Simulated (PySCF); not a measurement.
Consider C$_{6}$H$_{14}$N$_{2}$OSi.

Input

```
{"job": {"kind": "nmr", "xc": "PBE0", "basis": "pcSseg-1"}, "charge": 0, "multiplicity": 1}
C     -2.280807     0.687416     1.507357
C     -2.113182    -0.194765     0.533862
Si    -1.328919     0.202457    -1.143169
O     -0.808243     1.734564    -1.208695
N      0.022071    -0.849398    -1.447974
C     -0.095153    -2.274973    -1.293512
C      1.368589    -0.323238    -1.329423
C      1.658641     0.007321     0.103433
N      1.448756     1.166535     0.541539
C      1.597198     1.464649     1.931475
H     -1.997789     1.719728     1.375944
H     -2.714567     0.435184     2.464484
H     -2.429179    -1.215769     0.716256
H     -2.268797     0.075532    -2.252807
H     -0.027768     1.954849    -0.687577
H     -1.113871    -2.568030    -1.535829
H      0.586474    -2.785745    -1.980103
H      0.126123    -2.615682    -0.274129
H      1.436906     0.585769    -1.929961
H      2.081833    -1.060771    -1.709035
H      1.966463    -0.824815     0.753848
H      0.624207     1.773079     2.316940
H      1.967810     0.617606     2.524243
H      2.281470     2.308262     2.030388
```

Run with:

```sh
OMP_NUM_THREADS=1 python probes_run.py task.json out
```

Geometry: GFN2-xTB.

All numbers below come from PBE0/pcSseg-1, SCF density, gas phase, non-relativistic in PySCF 2.14.0.

**What can the converged electron density and electron localisation function tell about the bonding?**

C–C (1.32 Å): ρ at the midpoint is about 2.3 e/Å³; the ELF peaks at about 0.90 between the atoms; a multiple bond.
Si–O (1.62 Å): ρ at the midpoint is about 1.2 e/Å³; the ELF peaks at about 0.90 between the atoms: a polar covalent bond.
C–Si (1.89 Å): ρ is about 0.94 e/Å³ halfway; the ELF peaks at about 1 between the atoms (localised, covalent bonding).

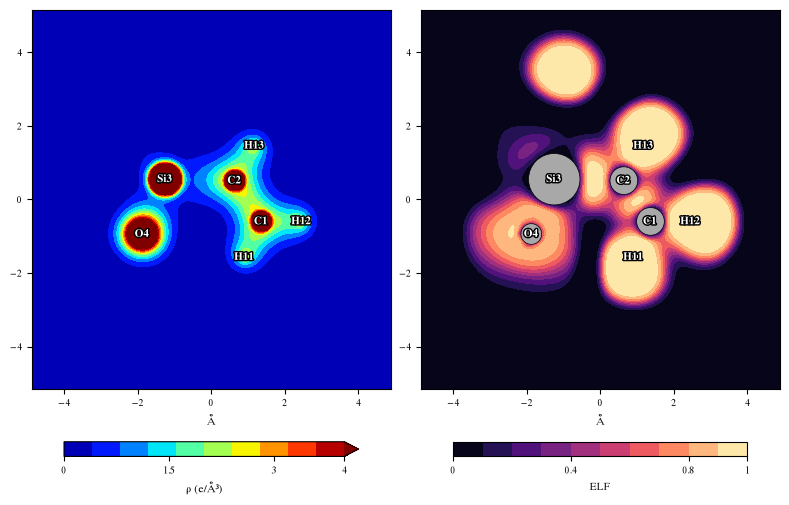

Computed electron density and electron localisation function on the plane of atoms C1, C2 and H13, in this order. Grey discs cover the atomic cores in the ELF map. 

Run time: the PBE0/pcSseg-1 NMR shielding run behind this (24 atoms in its input) took 2.1 min on one thread of Arm Neoverse N1, with a peak memory of 1.2 GiB. The host was shared, so the time is rough.
